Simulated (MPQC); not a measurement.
**InH3S (SMILES [SH][InH2]): UHF/3-21G**

Aim: the energy change on altering one bond length of InH3S at UHF/3-21G, from 2 runs. 

Program for the calculation: MPQC 2.3.1.

4 further runs of the same task are left out: 4 set aside as unsound or not needed.

## 1. Starting point

InH3S has 5 atoms, charge 0, and is taken as a singlet. As SMILES, `[SH][InH2]`. The shape comes from GFN2-xTB, which is rough for such elements, and wasn't checked as a minimum.

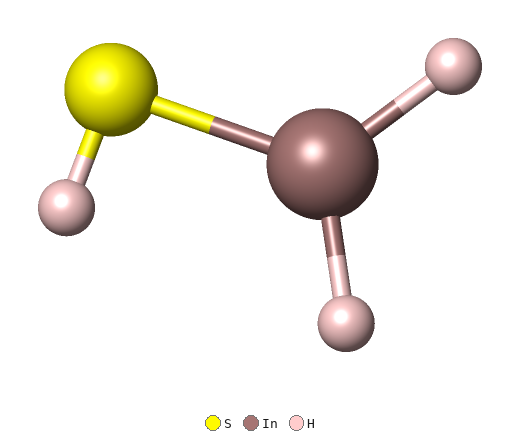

The structure, seen from a chosen angle (sulfur yellow, indium brown, hydrogen pink).

## 2. A single-point energy at UHF/3-21G

input.in reads:

```
% H3InS
molecule<Molecule>: (
   symmetry = auto
   unit = angstrom
   { atoms geometry } = {
      S  [ 1.196450    -0.967990     0.963710 ]
      In [ -0.135200     0.586020    -0.290750 ]
      H  [ 0.245790    -1.893590     0.850200 ]
      H  [ -1.659960     0.072510    -0.907240 ]
      H  [ 0.352930     2.203050    -0.615920 ]
   }
)
basis<GaussianBasisSet>: (
   name = "3-21G"
   molecule = $:molecule
   basisdir = "."
   puream = yes
)
mpqc: (
   checkpoint = no
   savestate = no
   restart = no
   do_energy = yes
   do_gradient = no
   optimize = no
   mole<UHF>: (
      molecule = $:molecule
      basis = $:basis
      total_charge = 0
      multiplicity = 1
      memory = 1000000000
      print_evals = yes
      maxiter = 80
   )
)
```

The basis set 3-21G is read from a file made from the Basis Set Exchange's data (not shown).

On the command line:

```console
$ mpqc -o input.out input.in
```

Log:

```text
MPQC: Massively Parallel Quantum Chemistry
                                   Version 2.3.1

  Using IntegralV3 by default for molecular integrals evaluation

  Molecule: setting point group to c1

  USCF::init: total charge = 0

  alpha = [ 34 ]
  beta  = [ 34 ]

  Molecular formula H3InS

  MPQC options:
    matrixkit     = <ReplSCMatrixKit>
    restart       = no
    checkpoint    = no
    savestate     = no
    do_energy     = yes
    do_gradient   = no
    optimize      = no
    write_pdb     = no
    print_mole    = yes
    print_timings = yes

  SCF::compute: energy accuracy = 1.0000000e-06

  nuclear repulsion energy =  223.8869860344

  Starting from core Hamiltonian guess

  Using symmetric orthogonalization.
  n(basis):            50
  Maximum orthogonalization residual = 3.53109
  Minimum orthogonalization residual = 0.0461728
  Beginning iterations.  Basis is 3-21G.
  iter     1 energy = -6108.2285055130 delta = 3.69032e-01
  iter     2 energy = -6111.9344659900 delta = 5.79036e-02
  iter     3 energy = -6112.0259689392 delta = 1.97912e-02
  iter     4 energy = -6112.0348125444 delta = 4.12975e-03
  iter     5 energy = -6112.0369804270 delta = 2.33775e-03
  iter     6 energy = -6112.0377213676 delta = 1.35662e-03
  iter     7 energy = -6112.0379369495 delta = 6.94746e-04
  iter     8 energy = -6112.0379929976 delta = 3.78205e-04
  iter     9 energy = -6112.0380024864 delta = 1.48858e-04
  iter    10 energy = -6112.0380053035 delta = 8.93944e-05
  iter    11 energy = -6112.0378722536 delta = 3.48648e-05
  iter    12 energy = -6112.0378723671 delta = 1.29869e-05
  iter    13 energy = -6112.0378724211 delta = 6.12623e-06
  iter    14 energy = -6112.0378724110 delta = 2.36801e-06

  <S^2>exact = 0.000000
  <S^2>      = -0.000000

  total scf energy = -6112.0378724110
Value of the MolecularEnergy: -6112.0378724110

  Function Parameters:
    value_accuracy    = 7.472385e-07 (1.000000e-06) (computed)
    gradient_accuracy = 0.000000e+00 (1.000000e-06)
    hessian_accuracy  = 0.000000e+00 (1.000000e-04)

  Molecule:
    Molecular formula: H3InS
    molecule<Molecule>: (
      symmetry = c1
      unit = "angstrom"
      {  n atoms                        geometry                     }={
         1     S [    1.0518737026    -1.2131122874     0.9854055829]
         2    In [   -0.2797762974     0.3408977126    -0.2690544171]
         3     H [    0.1012137026    -2.1387122874     0.8718955829]
         4     H [   -1.8045362974    -0.1726122874    -0.8855444171]
         5     H [    0.2083537026     1.9579277126    -0.5942244171]
      }
    )
    Atomic Masses:
       31.97207  114.82000    1.00783    1.00783    1.00783

  Electronic basis:
    GaussianBasisSet:
      nbasis = 50
      nshell = 26
      nprim  = 57
      name = "3-21G"
  SCF Parameters:
    maxiter = 80
    density_reset_frequency = 10
    level_shift = 0.250000

  UnrestrictedSCF Parameters:
    charge = 0
    nalpha = 34
    nbeta = 34
    alpha = [ 34 ]
    beta  = [ 34 ]

                        CPU Wall
mpqc:                  1.73 1.73
  calc:                1.73 1.73
    vector:            1.73 1.73
      density:         0.00 0.00
      evals:           0.01 0.01
      extrap:          0.01 0.01
      fock:            1.61 1.61
  input:               0.00 0.00
```

It took 1.8 s on 1 thread of Arm Neoverse V2, shared host; peak memory 0.089 GiB.

## 3. The distorted shape at the same level

mol.in reads:

```
% emacs should use -*- KeyVal -*- mode
molecule<Molecule>: (
   symmetry = auto
   unit = angstrom
   { atoms geometry } = {
      S  [ 1.348950      -0.916631       1.025369 ]
      In [ 0.017300       0.637379      -0.229091 ]
      H  [ 0.398290      -1.842231       0.911859 ]
      H  [ -1.659960       0.072510      -0.907240 ]
      H  [ 0.505430       2.254409      -0.554261 ]
   }
)
basis<GaussianBasisSet>: (
   name = "3-21G"
   molecule = $:molecule
   basisdir = "."
   puream = yes
)
mpqc: (
   checkpoint = no
   savestate = no
   restart = no
   do_energy = yes
   do_gradient = no
   optimize = no
   mole<UHF>: (
      molecule = $:molecule
      basis = $:basis
      total_charge = 0
      multiplicity = 1
      memory = 1000000000
      print_evals = yes
      maxiter = 80
   )
)
```

The basis set 3-21G is read from a file made from the Basis Set Exchange's data (not shown).

On the command line:

```console
$ mpqc -o mol.out mol.in
```

Log, shortened:

```text
MPQC: Massively Parallel Quantum Chemistry
[...]
  USCF::init: total charge = 0
[...]
  iter     1 energy = -6108.1490242512 delta = 3.68480e-01
[...]
  <S^2>      = -0.000000
  total scf energy = -6112.0351112344
Value of the MolecularEnergy: -6112.0351112344
[...]
      symmetry = c1
[...]
      nbasis = 50
[...]
    nalpha = 34
    nbeta = 34
[...]
```

Run time: 1.8 s. Hardware: 1 thread of Arm Neoverse V2, shared host.

## 4. What came out

Level: UHF/3-21G.

| quantity | value |
| --- | --- |
| first shape: total energy | -6112.03787 Eh |
| distorted shape: total energy | -6112.03511 Eh |
| energy change with the In2–H4 bond stretched from 1.723 to 1.895 Å | 0.075 eV |

What this shows: With the In2–H4 bond stretched from 1.723 to 1.895 Å the energy rises by 0.08 eV (1.7 kcal/mol). The first shape isn't relaxed at this level, so the change isn't measured from a minimum. Relativity is left out (first shape) although the molecule holds a heavy atom. Relativity is left out (distorted shape) although the molecule holds a heavy atom.
